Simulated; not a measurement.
# CH8GaNSi: two torsions

A grid of calculations on CH₈GaNSi, SMILES N[CH2][GaH][SiH3], to see where the energy is lowest and how it rises around there.

Method: RKS PBE-D4/def2-SVP; program: unnamed code.

## Step 1: The system as given

SMILES `N[CH2][GaH][SiH3]`, 12 atoms, charge 0, spin multiplicity 1.

Atoms are counted from 1 here; the program's logs count them from 0.

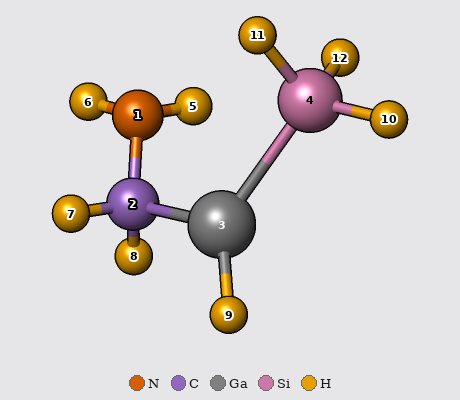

The starting geometry (nitrogen orange, carbon purple, gallium grey, silicon pink, hydrogen amber); atoms are numbered from 1 in the order of the file.

As a file:

```xyz
12
CH8GaNSi
N    -0.45533    1.50911   -0.70540
C    -0.59445    1.27150    0.73187
Ga    0.08309   -0.54960    1.19114
Si    0.91793   -1.81000   -0.70635
H    -1.10824    0.91467   -1.23076
H    -0.70564    2.47764   -0.94854
H     0.09238    1.95369    1.28699
H    -1.60486    1.45394    1.18491
H     0.10820   -1.05913    2.69770
H     1.15145   -3.27571   -0.43512
H     2.23090   -1.21987   -1.16023
H    -0.03844   -1.72125   -1.87220
```

This geometry comes from a loose relaxation at PBE in a small basis, which is not shown.

## Step 2: Geometry optimisation

The input, input.yaml:

```yaml
crystal:
  periodic: [false, false, false]
  atoms:
    - { symbol: "N", position_ang: [-0.455328, 1.509112, -0.705401] }
    - { symbol: C, position_ang: [-0.594446, 1.271503, 0.731866] }
    - { symbol: Ga, position_ang: [0.083089, -0.549603, 1.191136] }
    - { symbol: Si, position_ang: [0.917935, -1.809995, -0.706345] }
    - { symbol: H, position_ang: [-1.108237, 0.91467, -1.230761] }
    - { symbol: H, position_ang: [-0.705645, 2.477644, -0.948542] }
    - { symbol: H, position_ang: [0.092381, 1.953686, 1.286994] }
    - { symbol: H, position_ang: [-1.604859, 1.453943, 1.184905] }
    - { symbol: H, position_ang: [0.108203, -1.059126, 2.697696] }
    - { symbol: H, position_ang: [1.151453, -3.275706, -0.435122] }
    - { symbol: H, position_ang: [2.230897, -1.219874, -1.16023] }
    - { symbol: H, position_ang: [-0.038444, -1.721253, -1.872197] }
basis:
  gaussian: { orbitals: def2-SVP }
hamiltonian:
  xc: pbe
  dispersion: d4
output:
  forces: true
relax:
  f_tol: 0.003
  max_steps: 120
```

On the command line:

```sh
dft run input.yaml --threads 1 --pin off --max-ram 2560MiB --backend cpu --events-out ev --progress --plain --runs-dir out
```

Log, cut to the lines that bear on the results:

```text
Warning: RAYON_NUM_THREADS=1 ignored (pool sized by the plan → 1); use --threads N
[...]
Functional definition: PBE
[...]
1345 factors; their error is unknown
[...]
mean field -62885.39247439 eV, -2310.9955481840 hartree, gradient 2.3e-5 eV, S^2 0.000000; 0 other end points of the search recorded, 0 dependent functions left out
[...]
reference -62885.39251717 eV, -2310.9955497559 hartree; 33, 33 occupied and 85, 85 virtual orbitals, 1345 factors
relax step   1: F+E_penalty+E_count = -62885.64205443 eV  Δ(F+E_penalty+E_count) = +0.000e0 eV  max|allowed force component| = 1.732e-2 eV/Å  Δτ_max = 0.0000 Å  (29 SCF iters, accepted)
[...]
relax step   3: F+E_penalty+E_count = -62885.64213764 eV  Δ(F+E_penalty+E_count) = -2.208e-5 eV  max|allowed force component| = 6.721e-3 eV/Å  Δτ_max = 0.0012 Å  (22 SCF iters, accepted)
[...]
relax step   4: F+E_penalty+E_count = -62885.64214580 eV  Δ(F+E_penalty+E_count) = -8.161e-6 eV  max|allowed force component| = 2.587e-3 eV/Å  Δτ_max = 0.0017 Å  (22 SCF iters, accepted)
1345 factors; their error is unknown
mean field -62885.39236456 eV, -2310.9955441477 hartree, gradient 1.7e-5 eV, S^2 0.000000; 1 other end points of the search recorded, 0 dependent functions left out
[...]
reference -62885.39240733 eV, -2310.9955457193 hartree; 33, 33 occupied and 85, 85 virtual orbitals, 1345 factors
Total energy: -62885.64218856 eV, -2311.0047250105 hartree
Atom 0 at    -0.454805     1.504967    -0.704417 Å, force    -0.002063     0.000274     0.002223 eV/Å
Atom 1 at    -0.594782     1.271165     0.733039 Å, force    -0.000221    -0.000045    -0.002587 eV/Å
Atom 2 at     0.080008    -0.551091     1.193510 Å, force    -0.001080    -0.000578     0.000714 eV/Å
Atom 3 at     0.917497    -1.805622    -0.706875 Å, force     0.000517     0.000828     0.000172 eV/Å
Atom 4 at    -1.106607     0.909354    -1.229815 Å, force     0.000997    -0.000034    -0.000006 eV/Å
Atom 5 at    -0.702988     2.472819    -0.952020 Å, force     0.000888    -0.000451    -0.000732 eV/Å
Atom 6 at     0.094388     1.952016     1.286618 Å, force     0.000706     0.000654     0.000029 eV/Å
Atom 7 at    -1.604554     1.457882     1.185463 Å, force     0.000848    -0.000143    -0.000062 eV/Å
Atom 8 at     0.106291    -1.060476     2.699620 Å, force    -0.000108    -0.000656     0.000496 eV/Å
Atom 9 at     1.151417    -3.270649    -0.434589 Å, force     0.000587    -0.000400    -0.000072 eV/Å
Atom 10 at     2.230076    -1.217665    -1.164102 Å, force    -0.000445     0.000483    -0.000318 eV/Å
Atom 11 at    -0.038941    -1.717700    -1.872432 Å, force    -0.000625     0.000068     0.000141 eV/Å
Dipole moment:    -0.315826     0.286694     0.047674 e Å
```

Wall time 25 s (1 thread of Arm Neoverse V2, shared host); peak memory 0.16 GiB.

Along the way:

| step | energy from step 1 (eV) | largest force component (eV/Å) |
| --- | --- | --- |
| 1 | 0.0000 | 0.0173 |
| 2 | -0.0001 | 0.0102 |
| 3 | -0.0001 | 0.0067 |
| 4 | -0.0001 | 0.0026 |

Close pairs (by a distance rule), those that changed most:

| bond | before (Å) | after (Å) | change (Å) |
| --- | --- | --- | --- |
| Ga3–H9 | 1.591 | 1.590 | -0.000 |
| Si4–H10 | 1.509 | 1.508 | -0.000 |
| C2–Ga3 | 1.997 | 1.997 | +0.000 |
| N1–C2 | 1.463 | 1.463 | -0.000 |
| Si4–H12 | 1.511 | 1.510 | -0.000 |
| Si4–H11 | 1.509 | 1.509 | -0.000 |
| Ga3–Si4 | 2.426 | 2.426 | +0.000 |
| C2–H7 | 1.116 | 1.116 | -0.000 |

## Step 3: Plan of the scan

- dihedral N1–C2–Ga3–Si4: 8 values from −180 to 135 °, periodic
- dihedral H5–N1–C2–Ga3: 8 values from −180 to 135 °, periodic

Nothing else is relaxed (all other coordinates rigid). Energies count from the relaxed molecule at the same level. Points are written as (first, second).

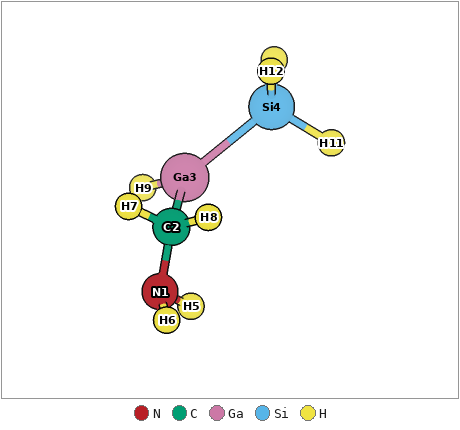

The geometry at (−135°, 45°).

Below, 3 of the grid's runs; all are launched alike.

## Step 4: The run at (−135°, 45°)

The input, input.yaml:

```yaml
crystal:
  periodic: [false, false, false]
  atoms:
    - { symbol: "N", position_ang: [-0.454805, 1.504967, -0.704417] }
    - { symbol: C, position_ang: [-0.594782, 1.271165, 0.733039] }
    - { symbol: Ga, position_ang: [-0.683152, -0.690483, 1.096523] }
    - { symbol: Si, position_ang: [-2.420377, -1.328915, 2.665329] }
    - { symbol: H, position_ang: [-1.106607, 0.909354, -1.229815] }
    - { symbol: H, position_ang: [-0.702988, 2.472819, -0.95202] }
    - { symbol: H, position_ang: [0.340012, 1.590626, 1.251756] }
    - { symbol: H, position_ang: [-1.417152, 1.820969, 1.262768] }
    - { symbol: H, position_ang: [0.279689, -1.708836, 0.345241] }
    - { symbol: H, position_ang: [-2.313199, -2.744715, 3.17443] }
    - { symbol: H, position_ang: [-3.772484, -1.187436, 2.01004] }
    - { symbol: H, position_ang: [-2.414318, -0.421236, 3.872437] }
basis:
  gaussian: { orbitals: def2-SVP }
hamiltonian:
  xc: pbe
  dispersion: d4
output:
  forces: true
```

On the command line:

```sh
dft run input.yaml --threads 1 --pin off --max-ram 2560MiB --backend cpu --events-out ev --progress --plain --runs-dir out
```

Log, cut to the lines that bear on the results:

```text
Warning: RAYON_NUM_THREADS=1 ignored (pool sized by the plan → 1); use --threads N
[...]
[... 1 set-up line as earlier in the session ...]
[...]
1345 factors; their error is unknown
[...]
mean field -62885.25064156 eV, -2310.9903359237 hartree, gradient 2.1e-5 eV, S^2 0.000000; 0 other end points of the search recorded, 0 dependent functions left out
[...]
reference -62885.25068509 eV, -2310.9903375232 hartree; 33, 33 occupied and 85, 85 virtual orbitals, 1345 factors
Total energy: -62885.48717334 eV, -2310.9990283062 hartree
Atom 0 at    -0.454805     1.504967    -0.704417 Å, force    -0.099435    -0.040400    -0.045422 eV/Å
Atom 1 at    -0.594782     1.271165     0.733039 Å, force     0.146165     0.013576    -0.051505 eV/Å
Atom 2 at    -0.683152    -0.690483     1.096523 Å, force    -0.101702     0.008377     0.156270 eV/Å
Atom 3 at    -2.420377    -1.328915     2.665329 Å, force     0.152105    -0.186433     0.090841 eV/Å
Atom 4 at    -1.106607     0.909354    -1.229815 Å, force    -0.041371     0.182562    -0.068962 eV/Å
Atom 5 at    -0.702988     2.472819    -0.952020 Å, force     0.087510    -0.018297    -0.015246 eV/Å
Atom 6 at     0.340012     1.590626     1.251756 Å, force     0.058268     0.067368     0.079356 eV/Å
Atom 7 at    -1.417152     1.820969     1.262768 Å, force    -0.048369    -0.157434    -0.124808 eV/Å
Atom 8 at     0.279689    -1.708836     0.345241 Å, force    -0.055394     0.075932     0.014833 eV/Å
Atom 9 at    -2.313199    -2.744715     3.174430 Å, force    -0.049912    -0.003637     0.012934 eV/Å
Atom 10 at    -3.772484    -1.187436     2.010040 Å, force    -0.028806     0.029335    -0.025666 eV/Å
Atom 11 at    -2.414318    -0.421236     3.872437 Å, force    -0.019060     0.029051    -0.022624 eV/Å
Dipole moment:    -0.130748     0.224931    -0.093693 e Å
```

Run time: 4.2 s. Hardware: 1 thread of Arm Neoverse V2, shared host; peak memory 0.15 GiB.

That is 15.0 kJ/mol from the zero.

## Step 5: The run at (0°, 90°)

The input, input.yaml:

```yaml
crystal:
  periodic: [false, false, false]
  atoms:
    - { symbol: "N", position_ang: [-0.454805, 1.504967, -0.704417] }
    - { symbol: C, position_ang: [-0.594782, 1.271165, 0.733039] }
    - { symbol: Ga, position_ang: [0.645451, -0.184516, 1.308196] }
    - { symbol: Si, position_ang: [1.982859, -1.113282, -0.490535] }
    - { symbol: H, position_ang: [-1.106607, 0.909354, -1.229815] }
    - { symbol: H, position_ang: [-0.702988, 2.472819, -0.95202] }
    - { symbol: H, position_ang: [-0.224682, 2.164305, 1.290076] }
    - { symbol: H, position_ang: [-1.632439, 1.100514, 1.124622] }
    - { symbol: H, position_ang: [0.756553, -0.612637, 2.835578] }
    - { symbol: H, position_ang: [2.69744, -2.394716, -0.140589] }
    - { symbol: H, position_ang: [3.032072, -0.113254, -0.910906] }
    - { symbol: H, position_ang: [1.128913, -1.397896, -1.7033] }
basis:
  gaussian: { orbitals: def2-SVP }
hamiltonian:
  xc: pbe
  dispersion: d4
output:
  forces: true
```

On the command line:

```sh
dft run input.yaml --threads 1 --pin off --max-ram 2560MiB --backend cpu --events-out ev --progress --plain --runs-dir out
```

Log, cut to the lines that bear on the results:

```text
Warning: RAYON_NUM_THREADS=1 ignored (pool sized by the plan → 1); use --threads N
[...]
[... 1 set-up line as earlier in the session ...]
[...]
1345 factors; their error is unknown
[...]
mean field -62885.35980825 eV, -2310.9943477253 hartree, gradient 2.4e-5 eV, S^2 0.000000; 0 other end points of the search recorded, 0 dependent functions left out
[...]
reference -62885.35985156 eV, -2310.9943493171 hartree; 33, 33 occupied and 85, 85 virtual orbitals, 1345 factors
Total energy: -62885.60854626 eV, -2311.0034886785 hartree
Atom 0 at    -0.454805     1.504967    -0.704417 Å, force    -0.026339     0.107483    -0.135768 eV/Å
Atom 1 at    -0.594782     1.271165     0.733039 Å, force    -0.009264     0.005313     0.174866 eV/Å
Atom 2 at     0.645451    -0.184516     1.308196 Å, force    -0.004100    -0.085858    -0.022950 eV/Å
Atom 3 at     1.982859    -1.113282    -0.490535 Å, force    -0.052655     0.026764    -0.031426 eV/Å
Atom 4 at    -1.106607     0.909354    -1.229815 Å, force     0.086072    -0.041312    -0.010070 eV/Å
Atom 5 at    -0.702988     2.472819    -0.952020 Å, force    -0.076676    -0.047241     0.012339 eV/Å
Atom 6 at    -0.224682     2.164305     1.290076 Å, force    -0.007270    -0.042562    -0.012980 eV/Å
Atom 7 at    -1.632439     1.100514     1.124622 Å, force     0.034077     0.096545    -0.051331 eV/Å
Atom 8 at     0.756553    -0.612637     2.835578 Å, force     0.018325    -0.015064     0.056364 eV/Å
Atom 9 at     2.697440    -2.394716    -0.140589 Å, force     0.013465     0.000540     0.010677 eV/Å
Atom 10 at     3.032072    -0.113254    -0.910906 Å, force     0.014162    -0.001206    -0.002488 eV/Å
Atom 11 at     1.128913    -1.397896    -1.703300 Å, force     0.010203    -0.003402     0.012766 eV/Å
Dipole moment:    -0.423943     0.282307     0.007673 e Å
```

Wall time 4.5 s (1 thread of Arm Neoverse V2, shared host); peak memory 0.15 GiB.

On the map this point reads 3.2 kJ/mol.

## Step 6: Point (−90°, 45°)

The input, input.yaml:

```yaml
crystal:
  periodic: [false, false, false]
  atoms:
    - { symbol: "N", position_ang: [-0.454805, 1.504967, -0.704417] }
    - { symbol: C, position_ang: [-0.594782, 1.271165, 0.733039] }
    - { symbol: Ga, position_ang: [-0.683152, -0.690483, 1.096523] }
    - { symbol: Si, position_ang: [-2.93189, -1.601125, 1.071907] }
    - { symbol: H, position_ang: [-1.106607, 0.909354, -1.229815] }
    - { symbol: H, position_ang: [-0.702988, 2.472819, -0.95202] }
    - { symbol: H, position_ang: [0.340012, 1.590626, 1.251756] }
    - { symbol: H, position_ang: [-1.417152, 1.820969, 1.262768] }
    - { symbol: H, position_ang: [0.639938, -1.546355, 1.309699] }
    - { symbol: H, position_ang: [-3.046666, -2.997947, 1.629471] }
    - { symbol: H, position_ang: [-3.448454, -1.638526, -0.345618] }
    - { symbol: H, position_ang: [-3.874162, -0.72736, 1.865435] }
basis:
  gaussian: { orbitals: def2-SVP }
hamiltonian:
  xc: pbe
  dispersion: d4
output:
  forces: true
```

On the command line:

```sh
dft run input.yaml --threads 1 --pin off --max-ram 2560MiB --backend cpu --events-out ev --progress --plain --runs-dir out
```

Log, cut to the lines that bear on the results:

```text
Warning: RAYON_NUM_THREADS=1 ignored (pool sized by the plan → 1); use --threads N
[...]
[... 1 set-up line as earlier in the session ...]
[...]
1345 factors; their error is unknown
[...]
mean field -62885.21290578 eV, -2310.9889491590 hartree, gradient 2.2e-5 eV, S^2 0.000000; 0 other end points of the search recorded, 0 dependent functions left out
[...]
reference -62885.21294936 eV, -2310.9889507608 hartree; 33, 33 occupied and 85, 85 virtual orbitals, 1345 factors
Total energy: -62885.45278015 eV, -2310.9977643797 hartree
Atom 0 at    -0.454805     1.504967    -0.704417 Å, force    -0.102348    -0.200895    -0.072934 eV/Å
Atom 1 at    -0.594782     1.271165     0.733039 Å, force     0.431068     0.281780     0.379511 eV/Å
Atom 2 at    -0.683152    -0.690483     1.096523 Å, force    -0.074983    -0.065652    -0.022809 eV/Å
Atom 3 at    -2.931890    -1.601125     1.071907 Å, force     0.055104    -0.199566     0.110866 eV/Å
Atom 4 at    -1.106607     0.909354    -1.229815 Å, force    -0.139535     0.177761    -0.080443 eV/Å
Atom 5 at    -0.702988     2.472819    -0.952020 Å, force     0.081092    -0.041926    -0.002040 eV/Å
Atom 6 at     0.340012     1.590626     1.251756 Å, force    -0.012336     0.118520    -0.042086 eV/Å
Atom 7 at    -1.417152     1.820969     1.262768 Å, force    -0.104393    -0.150630    -0.169716 eV/Å
Atom 8 at     0.639938    -1.546355     1.309699 Å, force    -0.075885     0.038066     0.006209 eV/Å
Atom 9 at    -3.046666    -2.997947     1.629471 Å, force    -0.038808    -0.009741    -0.031867 eV/Å
Atom 10 at    -3.448454    -1.638526    -0.345618 Å, force    -0.032925     0.016808    -0.042794 eV/Å
Atom 11 at    -3.874162    -0.727360     1.865435 Å, force     0.013948     0.035476    -0.031896 eV/Å
Dipole moment:    -0.117238     0.228434     0.009824 e Å
```

It took 4.2 s on 1 thread of Arm Neoverse V2, shared host; peak memory 0.15 GiB.

Energy on the map's scale: 18.3 kJ/mol.

## Step 7: All points together

64 points were computed. Energies in kJ/mol, from the relaxed molecule at the same level:

| dihedral H5–N1–C2–Ga3 (°) ↓, dihedral N1–C2–Ga3–Si4 (°) → | −180 | −135 | −90 | −45 | 0 | 45 | 90 | 135 |
| --- | --- | --- | --- | --- | --- | --- | --- | --- |
| 135 | 20.9 | 20.7 | 19.9 | 18.2 | 15.2 | 18.7 | 19.5 | 21.1 |
| 90 | 8.6 | 11.0 | 10.2 | 7.1 | 3.2 | 9.1 | 9.7 | 8.6 |
| 45 | 8.6 | 15.0 | 18.3 | 9.0 | 4.6 | 13.3 | 18.0 | 11.2 |
| 0 | 21.6 | 26.5 | 29.4 | 19.8 | 19.3 | 23.5 | 30.2 | 24.3 |
| −45 | 17.5 | 16.8 | 15.1 | 13.1 | 12.8 | 14.9 | 15.5 | 16.7 |
| −90 | 19.1 | 19.0 | 19.7 | 17.7 | 14.6 | 17.4 | 19.8 | 20.4 |
| −135 | 20.3 | 21.3 | 30.2 | 24.7 | 18.1 | 17.5 | 29.0 | 27.3 |
| −180 | 16.7 | 17.2 | 22.9 | 19.0 | 12.7 | 14.0 | 22.0 | 21.8 |

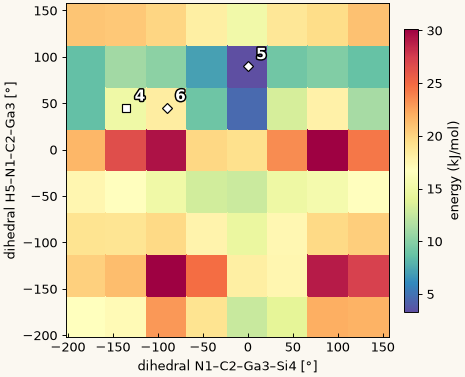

The map; numbers mark the steps of this session that print a point's run. Drawn: one coloured cell a grid point.

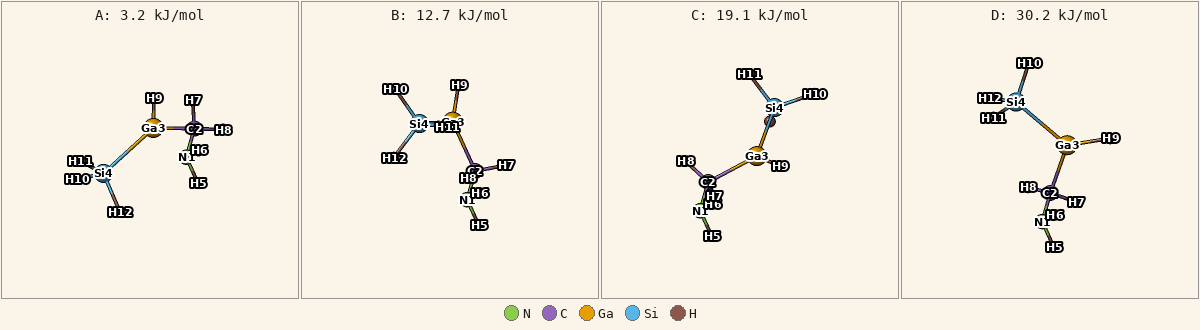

Structures on the grid, at one scale: A at (0°, 90°); B at (0°, −180°); C at (−180°, −90°); D at (−90°, −135°).

The largest force on an atom (eV/Å) at each point:

| dihedral H5–N1–C2–Ga3 (°) ↓, dihedral N1–C2–Ga3–Si4 (°) → | −180 | −135 | −90 | −45 | 0 | 45 | 90 | 135 |
| --- | --- | --- | --- | --- | --- | --- | --- | --- |
| 135 | 0.73 | 1.00 | 1.46 | 1.12 | 0.68 | 0.92 | 1.28 | 0.87 |
| 90 | 0.27 | 0.28 | 0.88 | 0.69 | 0.18 | 0.34 | 0.74 | 0.41 |
| 45 | 0.42 | 0.26 | 0.64 | 0.50 | 0.14 | 0.21 | 0.44 | 0.33 |
| 0 | 0.74 | 0.78 | 1.26 | 0.78 | 0.63 | 0.72 | 1.07 | 0.72 |
| −45 | 0.91 | 1.00 | 1.40 | 0.95 | 0.82 | 0.90 | 1.24 | 0.79 |
| −90 | 0.78 | 0.79 | 1.25 | 0.94 | 0.64 | 0.68 | 1.10 | 0.76 |
| −135 | 0.88 | 0.67 | 1.03 | 1.01 | 0.69 | 0.52 | 0.76 | 0.83 |
| −180 | 1.06 | 1.05 | 1.43 | 1.29 | 0.88 | 0.86 | 1.16 | 1.13 |

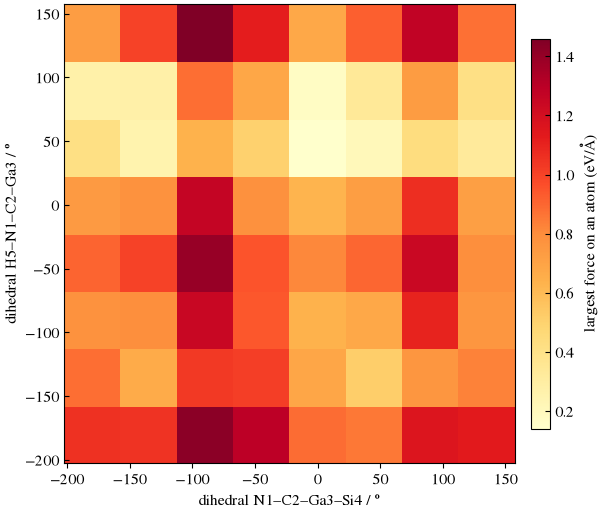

The largest force on an atom over the grid. Drawn: one coloured cell a grid point.

On the same grid, dipole moment (D):

```tsv
dihedral H5–N1–C2–Ga3 (°) ↓, dihedral N1–C2–Ga3–Si4 (°) →	−180	−135	−90	−45	0	45	90	135
135	2.53	2.66	2.83	2.87	2.76	2.55	2.54	2.54
90	2.20	2.23	2.26	2.28	2.45	2.51	2.47	2.30
45	1.56	1.33	1.23	1.43	1.65	1.91	1.95	1.80
0	1.32	0.91	0.72	0.91	1.20	1.39	1.61	1.65
−45	1.14	1.02	0.77	0.33	0.35	0.60	1.00	1.21
−90	1.31	1.61	1.49	1.10	0.79	0.48	0.62	0.94
−135	1.55	1.91	1.96	1.72	1.37	1.13	1.02	1.18
−180	1.95	2.18	2.37	2.38	2.04	1.73	1.65	1.77
```

## Step 8: Results

| quantity | value |
| --- | --- |
| lowest point | (0°, 90°), 3.2 kJ/mol |
| highest computed point | (−90°, −135°), 26.9 kJ/mol above the lowest |
| largest force on an atom (eV/Å) | 0.14 at (0°, 45°) to 1.46 at (−90°, 135°); 0.18 at the lowest point |
| dipole moment (D) | 0.33 at (−45°, −45°) to 2.87 at (−45°, 135°); 2.45 at the lowest point |
| time for the whole task | 10 min on 1 thread, shared host |

What this shows: The lowest computed point is at (0°, 90°), 3.2 kJ/mol from the relaxed molecule at the same level. The highest computed point, (−90°, −135°), lies 26.9 kJ/mol above the lowest. Between some neighbouring points the energy changes steeply; a change of electronic state there was not ruled out.
